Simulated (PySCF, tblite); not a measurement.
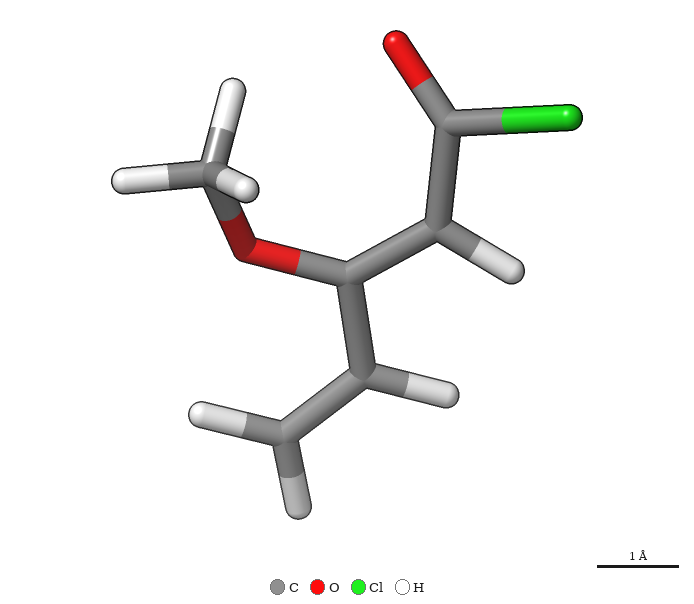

Rendered structure (stick style).

The geometry was computed by an optimisation with GFN2-xTB. A GFN2-xTB frequency run at this geometry shows a minimum.

Describe the molecule.

It has 16 atoms: 6 carbon, 7 hydrogen, 1 chlorine and 2 oxygen (C₆H₇ClO₂). As SMILES it reads `C=C/C(=C/C(=O)Cl)OC`. It has no ring. Among its groups: ether, alkene, C–Cl bond. This geometry has C1 symmetry. Coordination: 5 C trigonal planar; 1 O bent; 1 C tetrahedral.

More results for the same structure follow; atom numbers are the same in all pictures, views and colours differ.

Shape

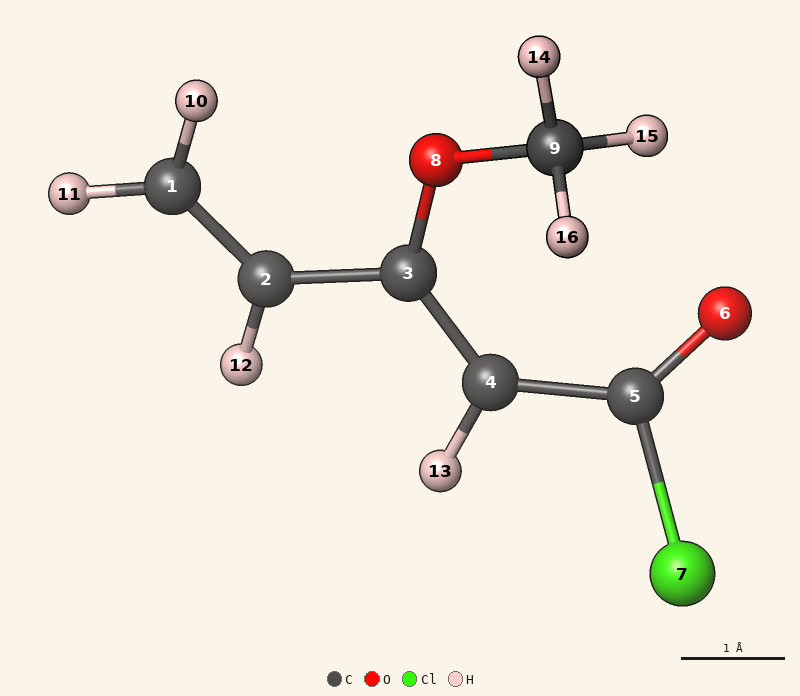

A GFN2-xTB frequency run at this geometry shows a minimum.

What are the angles C1–C2–C3, C2–C1–H10, C2–C1–H11, C2–C3–O8, C3–C2–H12, C3–C4–C5, C3–C4–H13, C3–O8–C9, C4–C5–Cl7, O6–C5–Cl7, O8–C9–H14, O8–C9–H15?

| angle | degrees |
| --- | --- |
| C1–C2–C3 | 123.8 |
| C2–C1–H10 | 121.3 |
| C2–C1–H11 | 121.6 |
| C2–C3–O8 | 112.7 |
| C3–C2–H12 | 115.3 |
| C3–C4–C5 | 129.6 |
| C3–C4–H13 | 116.0 |
| C3–O8–C9 | 121.8 |
| C4–C5–Cl7 | 110.3 |
| O6–C5–Cl7 | 117.9 |
| O8–C9–H14 | 105.4 |
| O8–C9–H15 | 112.2 |

Quadrupole coupling

A GFN2-xTB frequency run at this geometry shows a minimum. Electric field gradients from the ground-state density, PBE0/pcSseg-1 (PySCF 2.14.0), non-relativistic apart from any core potentials.

Give the largest field-gradient component, the quadrupole coupling constant and the asymmetry for 17O at O6 (Q = −25.6 mb), 35Cl at Cl7 (Q = −81.7 mb), 17O at O8 (Q = −25.6 mb).

| atom | V_zz (a.u.) | e²qQ/h (MHz) | η |
| --- | --- | --- | --- |
| O6 | −1.500 | 9.03 | 0.21 |
| Cl7 | 3.228 | −62.0 | 0.27 |
| O8 | 1.828 | −11.00 | 0.41 |

Electronic properties

A GFN2-xTB frequency run at this geometry shows a minimum. Properties computed with PBE0/pcSseg-1, gas phase (PySCF 2.14.0).

> What is the HOMO energy (Kohn–Sham orbital)?

−7.38 eV.

> Estimate the HOMO–LUMO gap.

5.08 eV.

> Give the dipole moment at this level.

4.06 D.

NMR shielding

The questions are on isotropic NMR shieldings of the H atoms. A GFN2-xTB frequency run at this geometry shows a minimum. Level of theory: GIAO PBE0/pcSseg-1 NMR shielding, non-relativistic, gas phase (PySCF 2.14.0).

> Which H atom is the most shielded (lowest chemical shift)?

H16 (28.26 ppm).

> Which H atom is the least shielded (highest chemical shift)?

H10 (25.17 ppm).

> How wide is the range of H shifts?

3.09 ppm.

Give the isotropic NMR shieldings of the H atoms atom by atom.

```csv
atom,σ (ppm)
H10,25.17
H11,25.69
H12,25.53
H13,26.23
H14,27.44
H15,26.41
H16,28.26
```

Run time: one of the runs behind this, the PBE0/pcSseg-1 NMR shielding run (16 atoms in its input), took 96 s of wall time on one thread (processor not recorded).
